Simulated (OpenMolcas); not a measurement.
## Single-point calculation, with input and output: BClF2

- system: BClF2
- method: MP2/ANO-RCC-VDZP, RHF, DKH2 (OpenMolcas 26.06)

The geometry comes from this level: PBE0-D4/def2-TZVP.

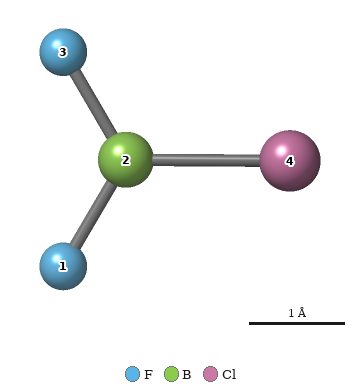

Figure 1. The input geometry (ball-and-stick view, seen on its broad side; atoms are numbered from 1 in the order of the input). Bond lengths as drawn: B–Cl 1.74 Å and B–F 1.31 Å.

## Input file
```
>>> EXPORT MOLCAS_PRINT=2

&gateway
 coord
 mol.xyz
 basis
 ANO-RCC-VDZP
 group
 NoSym

&seward

&scf
 prorbitals
 1 1

&mbpt2
 frozen
 8
```

## File mol.xyz
```
4

F     -0.173700    -1.254300    -0.546300
B     -0.067100    -0.041300    -0.062000
F     -1.011600     0.830100    -0.317700
Cl     1.307900     0.405300     0.905700
```

Run on 1 thread of Arm Neoverse V1, 24 GiB of memory available, shared host.

Launch command:
```bash
export MOLCAS_MEM=1860
pymolcas job.inp > job.log
```

## Output
```
--- Start Module: gateway ---

                                              &GATEWAY

                       available to each process: 1.9 GB of memory, 1 thread

++    Symmetry information:
      ---------------------

                    Character Table for C1

                             E
                    a        1  x, y, xy, Rz, z, xz, Ry, yz, Rx, I
--

++    Basis set information:
      ----------------------

      Basis set label: F.ANO-RCC...3S2P1D.

      Electronic valence basis set:
      ------------------
      Associated Effective Charge   9.000000 au
      Associated Actual Charge      9.000000 au
      Nuclear Model: Point charge

      Shell  nPrim  nBasis  Cartesian Spherical Contaminant
         s      14       3        X
         p       9       2        X
         d       4       1                 X

      Basis set label: B.ANO-RCC...3S2P1D.

      Electronic valence basis set:
      ------------------
      Associated Effective Charge   5.000000 au
      Associated Actual Charge      5.000000 au
      Nuclear Model: Point charge

      Shell  nPrim  nBasis  Cartesian Spherical Contaminant
         s      14       3        X
         p       9       2        X
         d       5       1                 X

      Basis set label: F.ANO-RCC...3S2P1D.

      Electronic valence basis set:
      ------------------
      Associated Effective Charge   9.000000 au
      Associated Actual Charge      9.000000 au
      Nuclear Model: Point charge

      Shell  nPrim  nBasis  Cartesian Spherical Contaminant
         s      14       3        X
         p       9       2        X
         d       4       1                 X

      Basis set label: CL.ANO-RCC...4S3P1D.

      Electronic valence basis set:
      ------------------
      Associated Effective Charge  17.000000 au
      Associated Actual Charge     17.000000 au
      Nuclear Model: Point charge

      Shell  nPrim  nBasis  Cartesian Spherical Contaminant
         s      17       4        X
         p      12       3        X
         d       5       1                 X
--

++    Molecular structure info:
      -------------------------

                    ************************************************
                    **** Cartesian Coordinates / bohr, angstrom ****
                    ************************************************

     Center  Label                x              y              z                     x              y              z
        1      F1              -0.328245      -2.370283      -1.032357             -0.173700      -1.254300      -0.546300
        2      B2              -0.126801      -0.078046      -0.117163             -0.067100      -0.041300      -0.062000
        3      F3              -1.911647       1.568662      -0.600366             -1.011600       0.830100      -0.317700
        4      CL4              2.471573       0.765906       1.711525              1.307900       0.405300       0.905700

                    ***************************************
                    *    InterNuclear Distances / bohr    *
                    ***************************************

               1 F1            2 B2            3 F3            4 CL4
    1 F1       0.000000
    2 B2       2.476391        0.000000
    3 F3       4.267208        2.476047        0.000000
    4 CL4      5.020314        3.287537        5.020147        0.000000

                    *******************************************
                    *    InterNuclear Distances / angstrom    *
                    *******************************************

               1 F1            2 B2            3 F3            4 CL4
    1 F1       0.000000
    2 B2       1.310450        0.000000
    3 F3       2.258109        1.310267        0.000000
    4 CL4      2.656636        1.739690        2.656547        0.000000

                    **************************************
                    *    Valence Bond Angles / degree    *
                    **************************************
                          Atom centers                 Phi
                      1 F1       2 B2       3 F3       119.00
--

            Nuclear Potential Energy            142.13630072 au

--- Stop Module: gateway /rc=_RC_ALL_IS_WELL_ ---

--- Start Module: seward ---

                                              &SEWARD

                       available to each process: 1.9 GB of memory, 1 thread

               SEWARD will generate:
                  Multipole Moment integrals up to order  2
                  Kinetic Energy integrals
                  Nuclear Attraction integrals (point charge)
                  One-Electron Hamiltonian integrals
                  Velocity integrals
                  Relativistic Douglas-Kroll-Hess integrals:
                    - Parametrization         : EXP
                    - DKH order of Hamiltonian: 2
                    - DKH order of Properties : 0
                         - multipole moment operators
                         - electric potential operators
                         - contact operators
                  Orbital angular momentum around (  0.5058   0.1273   0.3280 )
                  Velocity quadrupole around (  0.5058   0.1273   0.3280 )
                  Atomic mean-field integrals
                  Two-Electron Repulsion integrals

                   Integrals are discarded if absolute value <: 1.00E-14
                   Integral cutoff threshold is set to       <: 1.00E-16

            Nuclear Potential Energy            142.13630072 au

      Basis set specifications :
      Symmetry species         a
      Basis functions           60

--- Stop Module: seward /rc=_RC_ALL_IS_WELL_ ---
--- Module seward spent 4 seconds ---

--- Start Module: scf ---

                                                &SCF

                       available to each process: 1.9 GB of memory, 1 thread

++    Input section:
      --------------

      Header of the integral files:

      Cartesian coordinates in angstrom:
      -----------------------------------------------------
      No.  Label        X            Y            Z
      -----------------------------------------------------
       1   F1        -0.17370000  -1.25430000  -0.54630000
       2   B2        -0.06710000  -0.04130000  -0.06200000
       3   F3        -1.01160000   0.83010000  -0.31770000
       4   CL4        1.30790000   0.40530000   0.90570000
      -----------------------------------------------------
      Nuclear repulsion energy =  142.13630072
--

++    Orbital specifications:
      -----------------------

      Symmetry species               1
                                     a
      Frozen orbitals                0
      Occupied orbitals             20
      Secondary orbitals            40
      Deleted orbitals               0
      Total number of orbitals      60
      Number of basis functions     60
--

      Molecular charge                           0.000

++    Optimization specifications:
      ----------------------------

      SCF Algorithm: Conventional
      Minimized density differences are used
      Number of density matrices in core                 5
      Maximum number of NDDO SCF iterations            400
      Maximum number of HF SCF iterations              400
      Threshold for SCF energy change             1.00E-09
      Threshold for density matrix                1.00E-04
      Threshold for Fock matrix                   1.50E-04
      Threshold for linear dependence             1.00E-09
      Threshold at which DIIS is turned on        1.50E-01
      Maximum depth in the DIIS procedure                5
      Maximum depth in the BFGS Hessian update          30
      Threshold at which QNR/C2DIIS is turned on  7.50E-02
      Threshold for Norm(delta) (QNR/C2DIIS)      1.00E-03
      All orbitals punched on: SCFORB
--

      Input vectors read from INPORB
      Orbital file label: *Guess orbitals

++ Convergence information
                                   SCF        iterations: Energy and convergence statistics

Iter     Tot. SCF        One-elec.       Two-elec.     Energy      Max Dij or  Max Fij      DNorm      TNorm      AccCon     Time
         Energy          Energy          Energy        Change      Delta Norm                                                in Sec.
   1  -684.533422866 -1229.391166607   402.721443021   0.00E+00    2.03E-01*   1.44E-01*    8.90E+00   1.37E+02   None         0.
   2  -684.865588886 -1231.315125320   404.313235715  -3.32E-01*   1.68E-01*   8.89E-02*    2.12E+00   1.38E+02   EDIIS        0.
   3  -684.909211297 -1232.485163059   405.439651042  -4.36E-02*   6.05E-02*   3.38E-02*    6.52E-01   1.38E+02   EDIIS        0.
   4  -684.920516512 -1231.163663818   404.106846586  -1.13E-02*   1.06E-02*   1.50E-02*    1.86E-01   1.38E+02   c2DIIS       0.
   5  -684.926711526 -1231.776886322   404.713874076  -6.20E-03*   5.07E-03*   1.92E-03*    3.27E-02   1.38E+02   QNRc2DIIS    0.
   6  -684.926769339 -1231.726242327   404.663172268  -5.78E-05*   3.15E-03*   9.63E-04*    1.02E-02   1.38E+02   QNRc2DIIS    0.
   7  -684.926783211 -1231.742071872   404.678987941  -1.39E-05*   4.77E-04    1.55E-04*    4.02E-03   1.38E+02   QNRc2DIIS    0.
   8  -684.926783617 -1231.743112332   404.680027996  -4.06E-07*   1.53E-04    9.21E-05     6.03E-04   1.38E+02   QNRc2DIIS    0.
   9  -684.926783691 -1231.743831977   404.680747566  -7.46E-08*   4.59E-05    1.35E-05     1.36E-04   1.38E+02   QNRc2DIIS    0.
  10  -684.926783695 -1231.743467178   404.680382763  -3.65E-09*   1.36E-05    3.87E-06     3.13E-05   1.38E+02   QNRc2DIIS    0.
  11  -684.926783695 -1231.743582911   404.680498496  -2.93E-10    3.97E-06    1.22E-06     2.34E-04   1.38E+02   QNRc2DIIS    0.

       Convergence after  11 Iterations
--

 *****************************************************************************************************************************
 *                                             SCF/KS-DFT Program, Final results                                             *
 *                                                       Final Results                                                       *
 *****************************************************************************************************************************

::    Total SCF energy                               -684.9267836954
      One-electron energy                           -1231.7435829113
      Two-electron energy                             404.6804984963
      Nuclear repulsion energy                        142.1363007196
      Kinetic energy (interpolated)                   695.3942979443
      Virial theorem                                    0.9849473683
      Total spin, S(S+1)                                0.0000000000
      Total spin, S                                     0.0000000000
      Max non-diagonal density matrix element           0.0000034484
      Max non-diagonal Fock matrix element              0.0000006157

      All orbitals with orbital energies smaller than  E(LUMO)+0.5 are printed

++    Molecular orbitals:
      -------------------

      Title: SCF orbitals

      Molecular orbitals for symmetry species 1: a

          Orbital            1         2         3         4         5         6         7         8         9        10
          Energy         -105.2325  -26.3520  -26.3520  -10.6558   -8.0583   -8.0556   -8.0552   -7.7920   -1.6847   -1.6539
          Occ. No.          2.0000    2.0000    2.0000    2.0000    2.0000    2.0000    2.0000    2.0000    2.0000    2.0000

          Orbital           11        12        13        14        15        16        17        18        19        20
          Energy           -1.1536   -0.8527   -0.8017   -0.7602   -0.7493   -0.6907   -0.6849   -0.5997   -0.5081   -0.4984
          Occ. No.          2.0000    2.0000    2.0000    2.0000    2.0000    2.0000    2.0000    2.0000    2.0000    2.0000

          Orbital           21        22        23        24        25        26        27        28        29        30
          Energy            0.1408    0.2064    0.2566    0.3041    0.3581    0.3970    0.4132    0.4981    0.5471    0.5861
          Occ. No.          0.0000    0.0000    0.0000    0.0000    0.0000    0.0000    0.0000    0.0000    0.0000    0.0000

          Orbital           31        32
          Energy            0.6025    0.6350
          Occ. No.          0.0000    0.0000

--

++    Molecular charges:
      ------------------

      Mulliken charges per centre and basis function type
      ---------------------------------------------------

                F1      B2      F3      CL4
      1s       2.0001  2.0017  2.0001  2.0000
      2s       1.8983  0.5369  1.8983  1.9993
      2px      1.9152  0.3827  1.7473  2.0001
      2pz      1.8476  0.3100  1.8798  2.0001
      2py      1.6553  0.3466  1.7909  2.0000
      3s      -0.0028  0.0478 -0.0028  1.9226
      3px     -0.0048  0.0419 -0.0047  1.5884
      3pz     -0.0028  0.0034 -0.0028  1.7265
      3py     -0.0021  0.0916 -0.0022  1.9028
      4s       0.0000  0.0000  0.0000 -0.0005
      3d2+     0.0037  0.1173  0.0029  0.0101
      3d1+     0.0004  0.0581  0.0019  0.0184
      3d0      0.0016  0.0553  0.0014  0.0050
      3d1-     0.0038  0.0790  0.0017  0.0032
      3d2-     0.0026  0.1127  0.0043  0.0074
      4px      0.0000  0.0000  0.0000  0.0003
      4pz      0.0000  0.0000  0.0000  0.0003
      4py      0.0000  0.0000  0.0000 -0.0013
      Total    9.3162  4.1851  9.3161 17.1826

      N-E     -0.3162  0.8149 -0.3161 -0.1826

      Total electronic charge=   40.000000

      Total            charge=   -0.000000
--

++    Static properties:
      ------------------

      LoProp Charges per center

                   F1       B2       F3       CL4
      Nuclear      9.0000   5.0000   9.0000  17.0000
      Electronic  -9.3248  -4.2577  -9.3247 -17.0929

      Total       -0.3248   0.7423  -0.3247  -0.0929
--

++    Natural Bond Order analysis
      ---------------------------
      Based on LoProp computed density
      -------------------------------------------------------------------------------------
      Atom A       Atom B       Bond Order
      -------------------------------------------------------------------------------------
      NBO located      0.999 non-bonded electrons on atom F1
      NBO located      0.972 non-bonded electrons on atom F1
      NBO located      0.989 non-bonded electrons on atom B2
      NBO located      0.999 non-bonded electrons on atom F3
      NBO located      0.988 non-bonded electrons on atom F3
      NBO located      1.016 non-bonded electrons on atom CL4
      NBO located      0.999 non-bonded electrons on atom CL4
      NBO located      1.000 non-bonded electrons on atom CL4
      NBO located      1.000 non-bonded electrons on atom CL4
      NBO located      1.000 non-bonded electrons on atom CL4
      NBO located      1.000 non-bonded electrons on atom CL4
      The remaining   10.131 electrons are to be considered as diffuse
--

++    Molecular properties:
      ---------------------

      Charge (e):
                      =   -0.0000
      Dipole Moment (debye):
      Origin of the operator (angstrom)=    0.2677    0.0674    0.1736
                   X=  3.6205E-01               Y=  1.1852E-01               Z=  2.5543E-01           Total=  4.5866E-01
      Quadrupole Moment (debye*angstrom):
      Origin of the operator (angstrom)=    0.2677    0.0674    0.1736
                  XX= -2.8683E+01              XY=  1.0132E+00              XZ= -1.0306E+00              YY= -3.0428E+01
                  YZ= -8.1925E-01              ZZ= -2.7239E+01
      In traceless form (debye*angstrom)
                  XX=  1.5001E-01              XY=  1.5198E+00              XZ= -1.5459E+00              YY= -2.4672E+00
                  YZ= -1.2289E+00              ZZ=  2.3172E+00
--

--- Stop Module: scf /rc=_RC_ALL_IS_WELL_ ---
--- Module scf spent 1 second ---

--- Start Module: mbpt2 ---

                                               &MBPT2

                       available to each process: 1.9 GB of memory, 1 thread

WARNING!
Default frozen orbitals as non valence orbitals is overwritten by user input.
Default values:   8

      Cartesian coordinates in angstrom:
      -----------------------------------------------------
      No.  Label        X            Y            Z
      -----------------------------------------------------
       1   F1        -0.17370000  -1.25430000  -0.54630000
       2   B2        -0.06710000  -0.04130000  -0.06200000
       3   F3        -1.01160000   0.83010000  -0.31770000
       4   CL4        1.30790000   0.40530000   0.90570000
      -----------------------------------------------------
      Nuclear repulsion energy =  142.13630072

      Contents of RUNFILE file:
      -------------------------

      Symmetry species                           1
                                                 a
      Number of basis functions                 60
      Frozen occupied orbitals                   8
      Active occupied orbitals                  12
      Active external orbitals                  40
      Deleted external orbitals                  0

      Reference numbers of frozen occupied orbitals according to the original input sequence
      symmetry species 1                        1  2  3  4  5  6  7  8

      Energies of the active occupied orbitals

      symmetry species 1                    -1.684662     -1.653883     -1.153650     -0.852681     -0.801707
                                            -0.760220     -0.749278     -0.690697     -0.684862     -0.599670
                                            -0.508101     -0.498434

      Energies of the active external orbitals

      symmetry species 1                     0.140767      0.206351      0.256594      0.304137      0.358113
                                             0.396973      0.413211      0.498102      0.547080      0.586053
                                             0.602543      0.635033      0.660717      0.663579      0.720184
                                             0.807756      0.832492      0.859903      1.013839      1.067408
                                             1.092633      1.095617      1.118471      1.197682      1.248436
                                             1.522532      1.763506      1.823852      2.540465      2.613773
                                             2.823102      2.875908      2.923100      3.008543      3.303208
                                             3.399016      3.495314      3.773650      3.776018      3.940153

      ********************************************************************************************************
      *                                               Results                                                *
      ********************************************************************************************************

 Conventional algorithm used...

       SCF energy                           =     -684.9267836954 a.u.
       Second-order correlation energy      =       -0.5985553503 a.u.

       Total energy                         =     -685.5253390457 a.u.
       Reference weight ( Cref**2 )         =        0.85233

::    Total MBPT2 energy                             -685.5253390457

       Zeroth-order energy (E0)             =     -280.2462851992 a.u.

       Shanks-type energy S1(E)             =     -685.5262256691 a.u.

       Data processing and timing information:

       Section                                              time(sec)
                                                          CPU  Elapsed

      Input data processing                              0.02      0.04
      Transformation of integrals                        0.06      0.06
      MBPT2 calculations (BJAI)                          0.00      0.00
      Total MBPT2 calculations                           0.08      0.10

--- Stop Module: mbpt2 /rc=_RC_ALL_IS_WELL_ ---

.##################.
.# Happy landing! #.
.##################.

    Timing: Wall=5.53 User=5.02 System=0.49
```

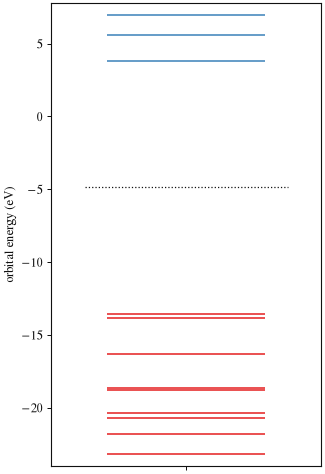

Figure 2. Orbital energies near the frontier (SCF reference); the dotted line parts filled from empty levels, and levels within 0.02 eV of each other stand side by side. Highest filled −13.56 eV, lowest empty 3.83 eV, 17.39 eV apart.

## Key numbers

```tsv
quantity	value
outcome	converged
total energy	−685.525339 hartree
SCF energy	−684.926784 hartree
MP2 energy	−685.525339 hartree
correlation energy	−0.598555 hartree
basis functions	60
HOMO of the SCF reference	−13.56 eV
LUMO of the SCF reference	3.83 eV
wall time	6 s
peak memory	0.41 GiB
```
